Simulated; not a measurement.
Single-point calculation of AsH2

AsH2, multiplicity 2, set up with MRCI/def2-SV(P), ROHF, sfX2C.

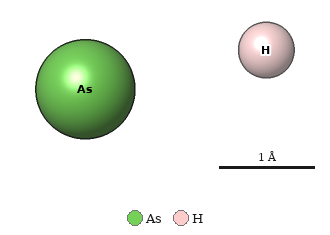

Fig. 1: The structure (ball-and-stick view, seen at a tilt). Sticks are drawn by distance; a stretched bond gets none, so the picture shows separate pieces.

Input file:
```yaml
crystal:
  periodic: [false, false, false]
  atoms:
    - {symbol: As, position_ang: [0.680410, 0.795730, 0.459110]}
    - {symbol: H, position_ang: [0.680410, 0.795730, 0.459110]}
    - {symbol: H, position_ang: [-0.107090, -1.123160, -0.184320]}
basis:
  gaussian:
    orbitals: def2-SV_P_.json
    fitting: {mean_field: def2-universal-jfit.json, correlation: aug-cc-pVTZ-rifit.json}
magnetization:
  spin_polarized: false
  initial_magnetization: 1
hamiltonian:
  pseudopotentials: {relativity: scalar}
correlation:
  method: fic_mrcisd_q
  active_space: {window: {electrons: 7, orbitals: 7}}
  electrons: all
```

Hardware: 1 thread of Arm Neoverse V1, 112 GiB of memory available, shared host.

Run as:
```bash
dft run in.yaml --threads 1 --pin off --max-ram 3480MiB --events-out events.jsonl --progress --plain --runs-dir runs
```

The program's output:
```
Error: two nuclei lie on one point
```

Outcome:

```json
{"quantity": "outcome", "value": "refused by the program"}
```

What went wrong:

Some settings of this run were drawn to be unusual or wrong (geometry set to overlapping atoms (from PBE0-D4/def2-TZVP)). The program refused the input: “two nuclei lie on one point”

Run time: the run behind this (3 atoms in its input) lasted 0.02 s of wall time on one thread of Arm Neoverse V1. The machine was shared, and the program was a development build.
